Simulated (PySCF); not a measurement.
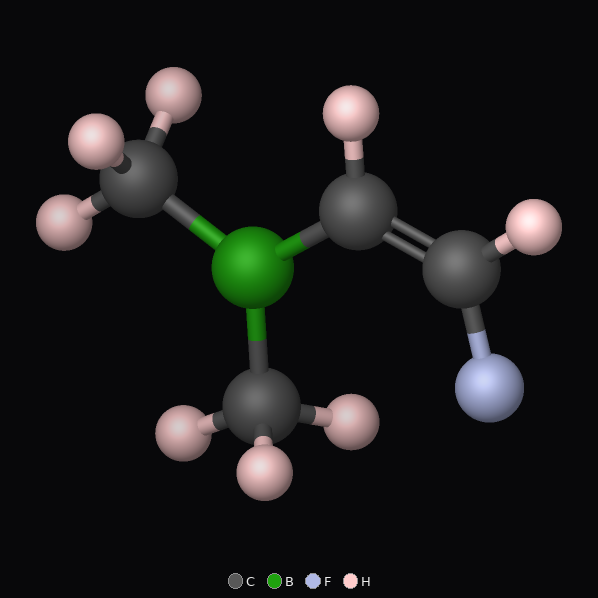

Ball-and-stick drawing of a structure.

> What is the molecular formula?

C₄H₈BF, 14 atoms: 4 carbon, 8 hydrogen, 1 boron and 1 fluorine.

> Count the bonded pairs by element.

8 C–H, 3 C–B, 1 C–C, 1 C–F.

More results for the same structure follow; atom numbers are the same in all pictures, views and colours differ. Computed geometry: PBE0-D3(BJ)/def2-SVP optimisation. No frequency run is at hand to confirm it as a minimum.

**Shape**

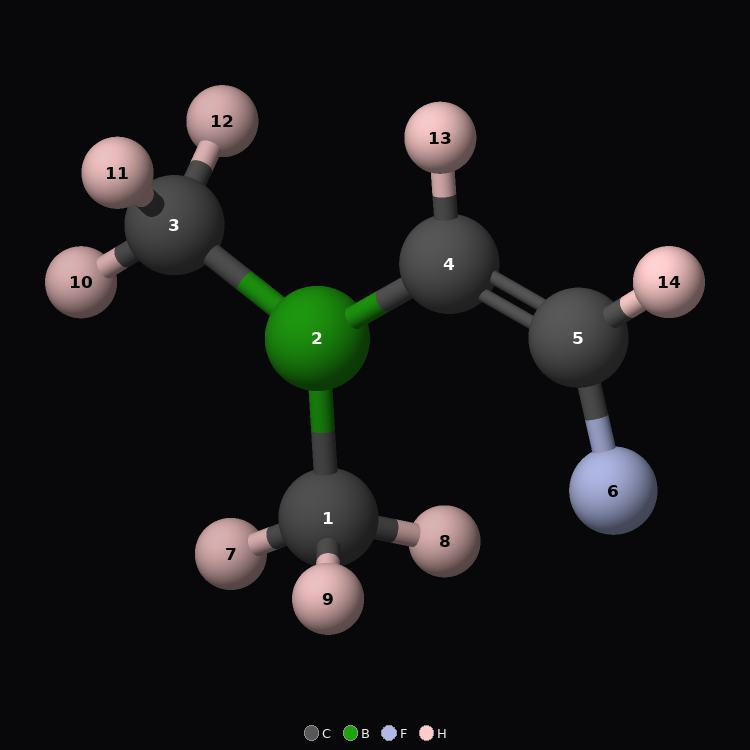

The atoms are numbered. No frequency run is at hand to confirm it as a minimum.

Give the bond lengths.

```
  bond  length (Å)   order
 C1–B2       1.573  single
 C1–H7       1.099  single
 C1–H8       1.103  single
 C1–H9       1.104  single
 B2–C3       1.575  single
 B2–C4       1.563  single
C3–H10       1.099  single
C3–H11       1.105  single
C3–H12       1.106  single
 C4–C5       1.337  double
C4–H13       1.096  single
 C5–F6       1.327  single
C5–H14       1.097  single
```

**NMR shielding**

The questions are on isotropic NMR shieldings of the C atoms. No frequency run is at hand to confirm it as a minimum. Level of theory: GIAO KT3/pcSseg-1 NMR shielding, non-relativistic, gas phase (PySCF 2.14.0).

> Which C atom is the most shielded (lowest chemical shift)?

C1 (167.0 ppm).

> Which C atom is the least shielded (highest chemical shift)?

C5 (21.6 ppm).

> How wide is the range of C shifts?

145.4 ppm.

List the isotropic NMR shieldings of the C atoms.

| atom | σ (ppm) |
| --- | --- |
| C1 | 167.0 |
| C3 | 166.4 |
| C4 | 73.0 |
| C5 | 21.6 |

**Excitation**

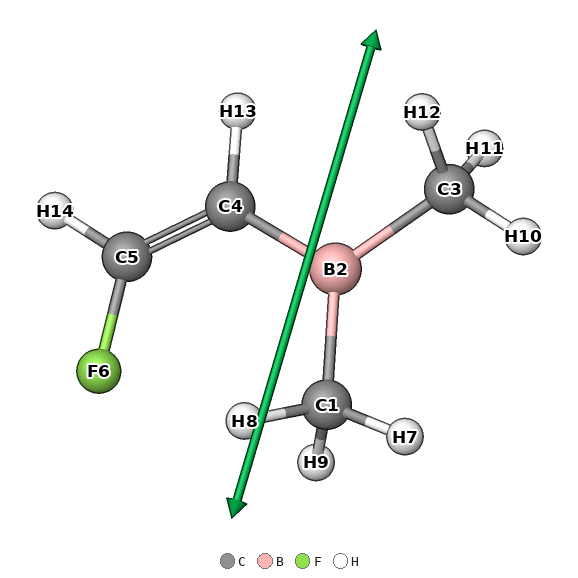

The double arrow shows the direction of the transition dipole to excited singlet state 8 (its length means nothing). No frequency run is at hand to confirm it as a minimum. Level of theory: TDDFT LDA/def2-SVPD, vertical, gas phase, core orbitals frozen in the response (PySCF 2.14.0).

> How is the transition polarised?

Nearly parallel to the C5–F6 bond.

> Give its energy, strength and character.

7.13 eV (174 nm), oscillator strength 0.039, mainly HOMO−1 → LUMO+1 (weight 1.00); transition dipole 1.20 D.

**Polarisability**

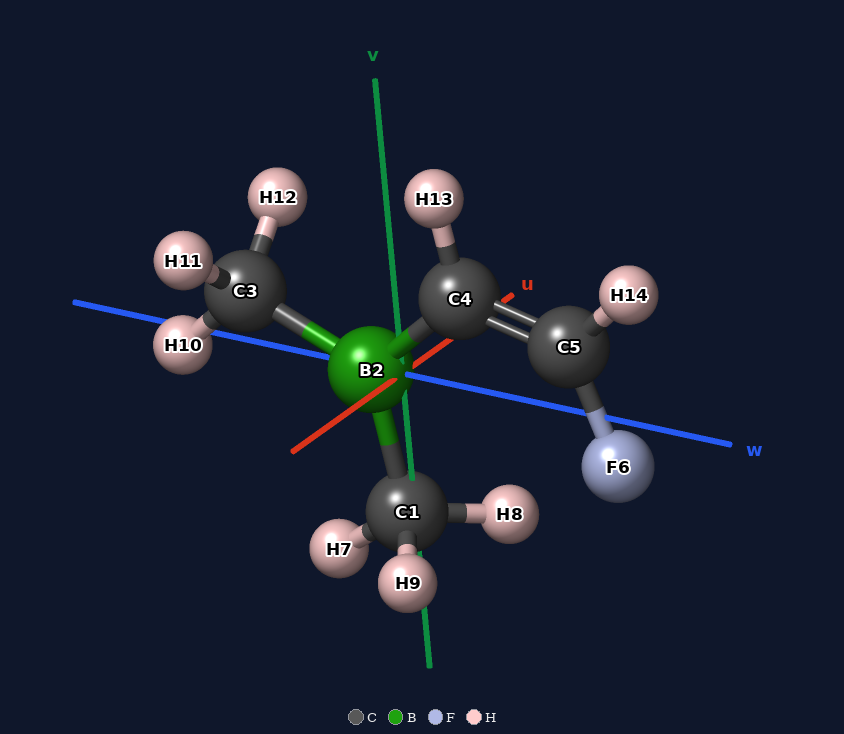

The lines u, v and w are the principal axes of the static dipole polarisability. No frequency run is at hand to confirm it as a minimum. Level of theory: BHandHLYP/def2-SVPD (PySCF 2.14.0).

> Along which axis is the molecule most polarisable, and along which least?

Most along w (close to the long direction C3···F6), least along u.

> Give the three principal values.

u 48.0, v 63.7, w 80.2 bohr³; mean 64.0, anisotropy 27.9 bohr³.

Wall-clock times with 14 atoms in the input: KT3/pcSseg-1 NMR shielding, 29 s; PBE0-D3(BJ)/def2-SVP geometry optimisation, 82 s; TDDFT BHandHLYP/def2-SVPD, 2.5 min; TDDFT LDA/def2-SVPD, 3.2 min. They ran on one thread of Arm Neoverse N1. The times give a sense of scale, and aren't a controlled comparison. The hosts were shared with other jobs, which can slow a run.
